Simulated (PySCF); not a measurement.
**Two runs on C$_{6}$H$_{10}$OSi**

System: C$_{6}$H$_{10}$OSi.
Method of run A: GIAO PBE0/pcSseg-1 NMR shielding, non-relativistic, gas phase (PySCF 2.14.0).

The geometry comes from this level: GFN2-xTB. Text and figures count atoms from 1; the logs count them from 0 in places.

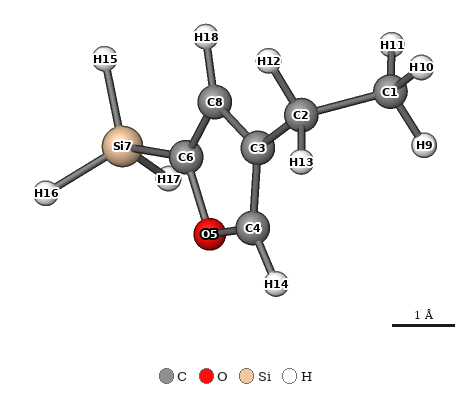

Fig. 1: The input geometry (ball-and-stick view, seen at a tilt; atoms are numbered from 1 in the order of the input). Bond lengths as drawn: C–C 1.37 to 1.53 Å, C–H 1.07 to 1.09 Å, C–O 1.34 to 1.36 Å, C–Si 1.87 Å and H–Si 1.46 Å.

### The input, run A
```
{"job": {"kind": "nmr", "xc": "PBE0", "basis": "pcSseg-1", "pop": false}, "charge": 0, "multiplicity": 1}
C     -2.605864    -0.598179    -0.981379
C     -2.059856    -0.145294     0.373423
C     -0.628769     0.264717     0.264588
C     -0.136305     1.510698     0.002990
O      1.204333     1.500563    -0.044582
C      1.613928     0.227652     0.183636
Si     3.456670    -0.092431     0.217676
C      0.514719    -0.565282     0.375427
H     -2.540743     0.212174    -1.703984
H     -3.646675    -0.900103    -0.889645
H     -2.031095    -1.440741    -1.358717
H     -2.146033    -0.964182     1.090831
H     -2.652472     0.696059     0.739265
H     -0.629253     2.450346    -0.155484
H      3.644595    -1.518586     0.483017
H      4.065935     0.710639     1.280309
H      4.043965     0.276099    -1.071936
H      0.524163    -1.617830     0.576245
```

The first line tells a small driver script what to run in PySCF; the rest is the geometry in Å.

Command:
```bash
OMP_NUM_THREADS=1 python <driver script> task.json out
```

Hardware: 1 CPU thread, shared host.

### Output (run A)
```
coarse grid: 15432 points
cycle   1  E = -598.7056257738  dE =  1.177e+00  |g| = 4.633e-01  |ddm| = 3.903e+00
cycle   2  E = -598.6914307999  dE =  1.419e-02  |g| = 5.532e-01  |ddm| = 8.858e-01
cycle   3  E = -598.7552971436  dE = -6.387e-02  |g| = 7.369e-02  |ddm| = 4.436e-01
cycle   4  E = -598.7560729786  dE = -7.758e-04  |g| = 3.348e-02  |ddm| = 6.256e-02
cycle   5  E = -598.7562843797  dE = -2.114e-04  |g| = 1.079e-02  |ddm| = 3.399e-02
cycle   6  E = -598.7563051328  dE = -2.075e-05  |g| = 5.363e-03  |ddm| = 1.467e-02
cycle   7  E = -598.7563121786  dE = -7.046e-06  |g| = 3.528e-04  |ddm| = 4.875e-03
final grid: 144104 points
cycle   8  E = -598.8143778837  dE = -2.810e-05  |g| = 1.139e-02  |ddm| = 3.389e-02
cycle   9  E = -598.8143375896  dE =  4.029e-05  |g| = 1.845e-02  |ddm| = 2.090e-02
cycle  10  E = -598.8144026489  dE = -6.506e-05  |g| = 2.642e-03  |ddm| = 1.432e-02
cycle  11  E = -598.8144042994  dE = -1.650e-06  |g| = 2.782e-04  |ddm| = 2.494e-03
cycle  12  E = -598.8144043112  dE = -1.175e-08  |g| = 1.471e-04  |ddm| = 3.308e-04
cycle  13  E = -598.8144043165  dE = -5.273e-09  |g| = 2.489e-05  |ddm| = 1.579e-04
cycle  14  E = -598.8144043166  dE = -1.378e-10  |g| = 9.748e-06  |ddm| = 3.500e-05
converged SCF energy = -598.8144043166

GIAO shielding tensors (ppm)
atom      isotropic    diamagn.    paramagn.     s11        s22        s33       span
  0 C      164.938     246.178     -81.240    150.337    158.716    185.761     35.423
  1 C      164.052     243.903     -79.850    152.997    166.025    173.136     20.139
  2 C       51.119     263.667    -212.547    -27.374     28.856    151.875    179.248
  3 C       35.716     253.505    -217.789    -39.914     46.060    101.002    140.916
  4 O       15.680     399.566    -383.886   -122.475    -78.668    248.182    370.657
  5 C       33.723     258.442    -224.719    -36.623     31.358    106.435    143.057
  6 Si     436.610     880.226    -443.616    417.592    428.935    463.303     45.711
  7 C       55.039     253.344    -198.306    -43.131     64.424    143.822    186.953
  8 H       30.698      29.767       0.931     26.503     29.692     35.898      9.396
  9 H       30.397      27.361       3.036     26.283     26.882     38.027     11.744
 10 H       30.460      30.205       0.254     26.099     29.867     35.413      9.315
 11 H       29.228      30.321      -1.093     24.563     28.357     34.765     10.202
 12 H       29.071      29.842      -0.771     24.232     28.184     34.797     10.565
 13 H       23.990      33.006      -9.016     21.137     24.096     26.737      5.600
 14 H       27.432      28.648      -1.216     23.663     26.716     31.918      8.255
 15 H       27.214      27.961      -0.748     23.821     25.376     32.444      8.623
 16 H       27.203      28.186      -0.983     23.833     25.409     32.366      8.533
 17 H       24.748      35.220     -10.473     22.678     23.405     28.160      5.482
```

For run B the input was changed thus:
```diff
-"xc": "PBE0"
+"xc": "wB97X-D"
-"pop": false
+"pop": true
```

What does this change do to the results?

The total energies belong to different methods, so their difference says nothing on which is more stable or more accurate. The HOMO goes from −6.52 to −8.30 eV. The LUMO goes from −0.11 to 1.64 eV. Of all shieldings, the largest change is that of O5, by +4.5 ppm. The functional changes from PBE0 to wB97X-D. The SCF takes 13 iterations against 14.

### Output (run B)
```
coarse grid: 15432 points
cycle   1  E = -599.0808349154  dE =  1.466e+00  |g| = 4.545e-01  |ddm| = 3.861e+00
cycle   2  E = -599.0954111423  dE = -1.458e-02  |g| = 4.466e-01  |ddm| = 6.680e-01
cycle   3  E = -599.1280544656  dE = -3.264e-02  |g| = 7.375e-02  |ddm| = 2.830e-01
cycle   4  E = -599.1288837860  dE = -8.293e-04  |g| = 3.674e-02  |ddm| = 8.409e-02
cycle   5  E = -599.1291923485  dE = -3.086e-04  |g| = 8.883e-03  |ddm| = 4.207e-02
cycle   6  E = -599.1292123906  dE = -2.004e-05  |g| = 2.061e-03  |ddm| = 1.216e-02
cycle   7  E = -599.1292136562  dE = -1.266e-06  |g| = 5.522e-04  |ddm| = 2.935e-03
final grid: 144104 points
cycle   8  E = -599.1919161924  dE = -1.856e-04  |g| = 3.476e-03  |ddm| = 4.849e-02
cycle   9  E = -599.1919192249  dE = -3.033e-06  |g| = 1.367e-03  |ddm| = 7.808e-03
cycle  10  E = -599.1919195491  dE = -3.242e-07  |g| = 6.436e-04  |ddm| = 1.924e-03
cycle  11  E = -599.1919196508  dE = -1.017e-07  |g| = 1.984e-04  |ddm| = 9.113e-04
cycle  12  E = -599.1919196608  dE = -9.997e-09  |g| = 5.069e-05  |ddm| = 2.785e-04
cycle  13  E = -599.1919196617  dE = -8.681e-10  |g| = 2.544e-05  |ddm| = 9.763e-05
converged SCF energy = -599.1919196617

GIAO shielding tensors (ppm)
atom      isotropic    diamagn.    paramagn.     s11        s22        s33       span
  0 C      164.788     245.874     -81.086    150.131    158.910    185.324     35.193
  1 C      164.759     243.752     -78.993    154.345    166.309    173.624     19.279
  2 C       50.567     264.147    -213.580    -30.775     29.951    152.526    183.300
  3 C       34.596     254.058    -219.462    -43.059     45.884    100.963    144.021
  4 O       20.189     400.553    -380.363   -116.107    -76.357    253.031    369.139
  5 C       32.377     258.717    -226.340    -40.924     30.969    107.087    148.011
  6 Si     435.634     879.941    -444.307    417.344    428.350    461.207     43.862
  7 C       54.074     254.308    -200.234    -46.898     64.476    144.644    191.542
  8 H       30.789      29.885       0.904     26.582     29.799     35.987      9.405
  9 H       30.524      27.351       3.173     26.415     27.016     38.141     11.726
 10 H       30.557      30.352       0.204     26.193     29.968     35.510      9.317
 11 H       29.406      30.407      -1.000     24.774     28.501     34.944     10.170
 12 H       29.247      29.877      -0.629     24.438     28.338     34.965     10.527
 13 H       24.113      33.149      -9.035     21.203     24.209     26.928      5.725
 14 H       27.572      28.755      -1.182     23.800     26.836     32.081      8.280
 15 H       27.409      28.104      -0.695     24.042     25.592     32.592      8.550
 16 H       27.396      28.338      -0.942     24.052     25.619     32.517      8.465
 17 H       24.840      35.201     -10.361     22.781     23.474     28.265      5.484
```

### The two runs side by side

| quantity | run A | run B |
| --- | --- | --- |
| outcome | converged | converged |
| total energy (hartree) | −598.814404 | −599.191920 |
| HOMO (eV) | −6.52 | −8.30 |
| LUMO (eV) | −0.11 | 1.64 |
| dipole moment (D) | 1.26 | 1.25 |
| shielding of C2 (ppm) | 164.1 | 164.8 |
| shielding of C3 (ppm) | 51.1 | 50.6 |
| shielding of C4 (ppm) | 35.7 | 34.6 |
| shielding of O5 (ppm) | 15.7 | 20.2 |
| shielding of C6 (ppm) | 33.7 | 32.4 |
| shielding of Si7 (ppm) | 436.6 | 435.6 |
| shielding of C8 (ppm) | 55.0 | 54.1 |
| SCF iterations | 14 | 13 |
| basis functions | 193 | 193 |
| wall time (shared host) | 44 s | 60 s |

Hardware used for the timed runs behind this: one thread of Arm Neoverse N1. The machines were shared with other jobs.
